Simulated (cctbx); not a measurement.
# Structure factors of ScCd: free atoms against the crystal

ScCd, cubic, space group Pm3̄m (No. 221); a = 3.537 Å. Static structure factors of the conventional cell, from a density by PBE in GPAW (a 450 eV cutoff and 7 × 7 × 7 k-points), are set against those of free spherical atoms at the same places. The cell and the atoms were relaxed with PBE first. The right panel gives the relative changes of the structure factors for X-rays and for electrons, without the weakest reflections.

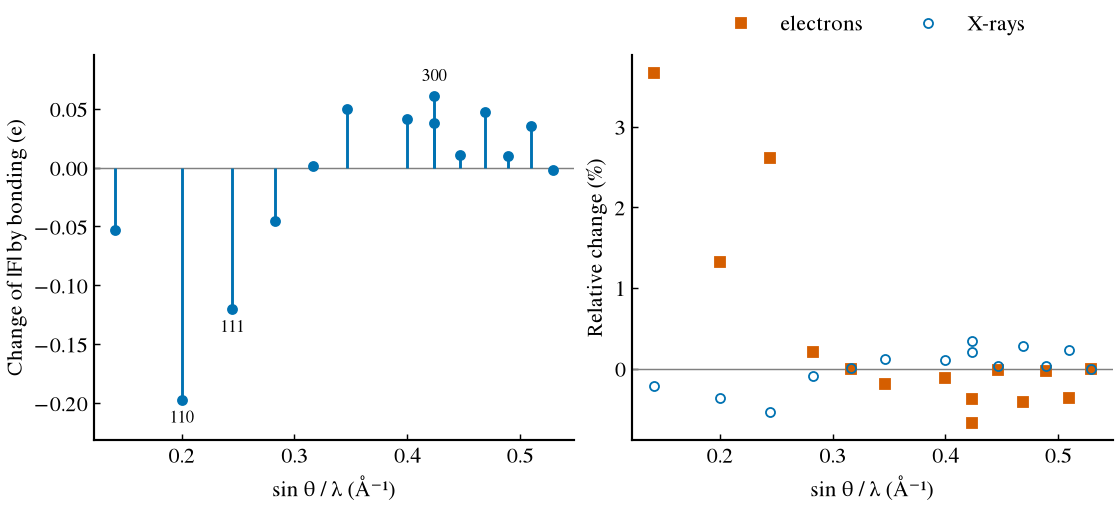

Among the reflections shown the largest change is on 110: |F| goes from 53.99 to 53.80 e, a change of −0.4 %. Past 0.35 Å⁻¹ no reflection shown changes by more than 0.07 e. Bonding rearranges the outer electrons, which are spread out and therefore scatter to small angles alone. Electrons feel the nuclei and the electrons together, and at low angles the two nearly cancel, so the same change of density weighs more: for electrons the structure factor of 100 changes by 3.7 %, for X-rays by −0.2 %.

| reflection | d (Å) | free atoms (e) | crystal (e) | change (e) |
| --- | --- | --- | --- | --- |
| 100 | 3.537 | 25.53 | 25.47 | −0.053 |
| 110 | 2.501 | 53.99 | 53.80 | −0.197 |
| 111 | 2.042 | 22.39 | 22.27 | −0.120 |
| 200 | 1.768 | 46.98 | 46.93 | −0.045 |
| 210 | 1.582 | 20.34 | 20.34 | 0.001 |
| 211 | 1.444 | 42.22 | 42.27 | 0.050 |
| 220 | 1.250 | 38.73 | 38.77 | 0.041 |
| 221 | 1.179 | 17.68 | 17.72 | 0.038 |

Whether ScCd takes this structure at room conditions isn't tested here.

Values given without a source come from calculations.

Measured cost of this study's runs, whether or not they are used above (ScCd), on shared hosts:

| program | run | level | atoms | k-mesh | cutoff | hardware | wall time |
| --- | --- | --- | --- | --- | --- | --- | --- |
| GPAW | SCF and density | PBE | 2 | 7×7×7 | 450 eV | 4 MPI ranks of Arm Neoverse N1 | 9 s |
| cctbx | structure factors | – | – | – | – | 1 thread of Arm Neoverse N1 | 0.36 s |

Each time is that of one step. Some steps read the files of earlier runs, which need not all be listed here.
